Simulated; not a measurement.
## Frequency calculation of ZrHCl$_{3}$OF

ZrHCl$_{3}$OF, multiplicity 2, computed with UKS PBE/def2-SVP.

It belongs to a series of runs on one base structure; here: vibrations at the highest image of the band. Figures and captions count atoms from 1; the log counts them from 0 in places.

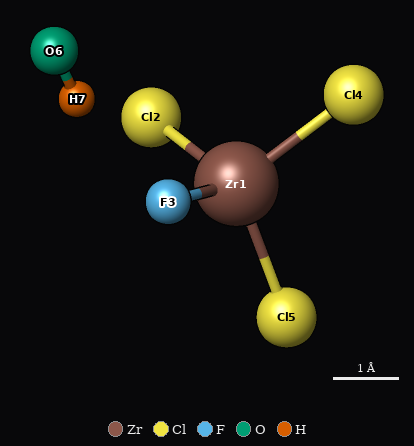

Figure 1. The structure (ball-and-stick view, seen at a tilt; atoms are numbered from 1 in the order of the input). Sticks mark near contacts. Bond lengths as drawn: Cl–Zr 2.34 to 2.35 Å, F–Zr 1.89 Å and H–O 0.99 Å.

**Input file**
```yaml
crystal:
  periodic: [false, false, false]
  atoms:
    - { symbol: Zr, position_ang: [-0.012034, 0.017461, -0.035964] }
    - { symbol: Cl, position_ang: [0.071745, 0.079832, 2.307026] }
    - { symbol: F, position_ang: [1.754224, 0.003497, -0.718116] }
    - { symbol: Cl, position_ang: [-1.132379, 1.904889, -0.847169] }
    - { symbol: Cl, position_ang: [-1.116648, -1.923173, -0.739655] }
    - { symbol: O, position_ang: [0.013388, -0.056294, 5.107172] }
    - { symbol: H, position_ang: [-0.599397, -0.827314, 5.016106] }
magnetization:
  spin_polarized: true
  initial_magnetization: 1
basis:
  gaussian: { orbitals: def2-SVP }
hamiltonian:
  xc: pbe
phonons: {}
```

Command:
```bash
dft run input.yaml --threads 4 --pin off --max-ram 5120MiB --backend cpu --events-out ev --progress --plain --runs-dir out
```

**What the program printed**
```
Engine: dft, x86_64-unknown-linux-gnu
Functional definition: PBE
  parameter kappa = 0.804
  parameter beta = 0.06672455060314922
  exchange = pbe_x(kappa = kappa, mu = beta*pi^2/3)
  correlation = pbe_c(beta = beta)
1212 factors; their error is unknown
mean field evaluation 1: about -43581.1311 eV, gradient 5.5e1 eV
mean field evaluation 2: about -43169.6977 eV, gradient 2.1e2 eV
mean field evaluation 4: about -43594.9427 eV, gradient 3.1e1 eV
mean field evaluation 8: about -43599.6348 eV, gradient 7.9e-1 eV
mean field evaluation 16: about -43599.5812 eV, gradient 5.6e-3 eV
mean field evaluation 32: about -43599.6558 eV, gradient 3.1e-5 eV
mean field -43599.65583673 eV, -1602.2577990918 hartree, gradient 2.5e-6 eV, S^2 0.751602; 3 other end points of the search recorded, 0 dependent functions left out
the calculation of the forces begins
reference -43599.65591608 eV, -1602.2578020079 hartree; 41, 40 occupied and 77, 78 virtual orbitals, 1212 factors
these checks for a lower state are left out or cut short: stability, starts, cluster_reference, orbital_swaps, neighbouring_geometries, increment
1212 factors; their error is unknown
mean field evaluation 64: about -43599.6557 eV, gradient 2.2e-4 eV
mean field -43599.65572920 eV, -1602.2577951398 hartree, gradient 4.4e-6 eV, S^2 0.751602; 0 other end points of the search recorded, 0 dependent functions left out
[... from here on the field's lines of each further geometry are left out, up to the last ...]
the calculation of the forces begins
reference -43599.65591310 eV, -1602.2578018982 hartree; 41, 40 occupied and 77, 78 virtual orbitals, 1212 factors
these checks for a lower state are left out or cut short: stability, starts, cluster_reference, orbital_swaps, neighbouring_geometries, increment
1212 factors; their error is unknown
mean field -43599.65583595 eV, -1602.2577990630 hartree, gradient 1.2e-6 eV, S^2 0.751603; 0 other end points of the search recorded, 0 dependent functions left out
the calculation of the forces begins
reference -43599.65591530 eV, -1602.2578019790 hartree; 41, 40 occupied and 77, 78 virtual orbitals, 1212 factors
WARN: phonons: modes at or below zero, which the zero-point energy, F, S and C_V leave out: 2, the lowest at -22.23 cm⁻¹. A minimum has none, and a first-order saddle one
Total energy: -43599.65591608 eV, -1602.2578020079 hartree
Atom 0 at    -0.012034     0.017461    -0.035964 Å, force    -0.000960     0.000690     0.000365 eV/Å
Atom 1 at     0.071745     0.079832     2.307026 Å, force     0.002373     0.002423     0.002264 eV/Å
Atom 2 at     1.754224     0.003497    -0.718116 Å, force     0.001589    -0.000066    -0.002489 eV/Å
Atom 3 at    -1.132379     1.904889    -0.847169 Å, force    -0.000487    -0.000333    -0.000364 eV/Å
Atom 4 at    -1.116648    -1.923173    -0.739655 Å, force    -0.000257    -0.000490     0.002800 eV/Å
Atom 5 at     0.013388    -0.056294     5.107172 Å, force    -0.003519    -0.005558    -0.002121 eV/Å
Atom 6 at    -0.599397    -0.827314     5.016106 Å, force     0.001261     0.003334    -0.000454 eV/Å
Dipole moment:    -0.195162    -0.241765    -0.113386 e Å
Vibrations: -22.23 -15.26 29.31 71.77 94.35 96.62 102.68 137.60 137.83 244.11 375.13 415.47 419.75 688.68 3577.82 cm⁻¹, zero-point energy 0.396200 eV
```

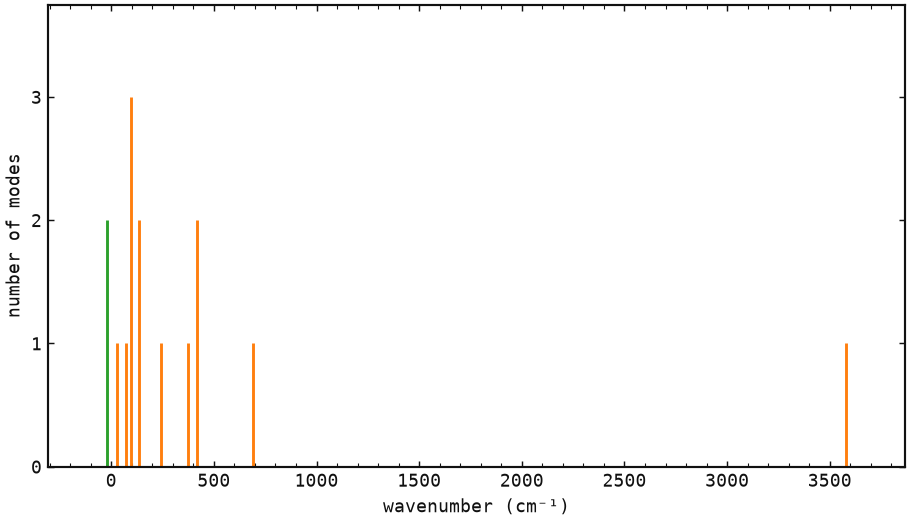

Figure 2. Harmonic vibrational wavenumbers from the force constants; neighbouring modes closer than 16 cm⁻¹ are counted in one stick, and imaginary ones are drawn at negative wavenumbers. 15 modes from 22i to 3578 cm⁻¹, 2 imaginary beyond 8i (22i, 15i cm⁻¹): not a minimum.

**Summary**

| quantity | value |
| --- | --- |
| outcome | converged |
| total energy | −43599.6559 eV |
| mean-field energy | −43599.6559 eV |
| ⟨S²⟩ | 0.752 |
| largest force (length of the vector) | 0.007 eV/Å |
| hardware | 4 threads of Intel Xeon @ 2.50GHz (Skylake/Cascade Lake), 32 GiB of memory available, shared host |
| wall time | 66 s (CPU time 4 min) |
| peak memory | 0.32 GiB |
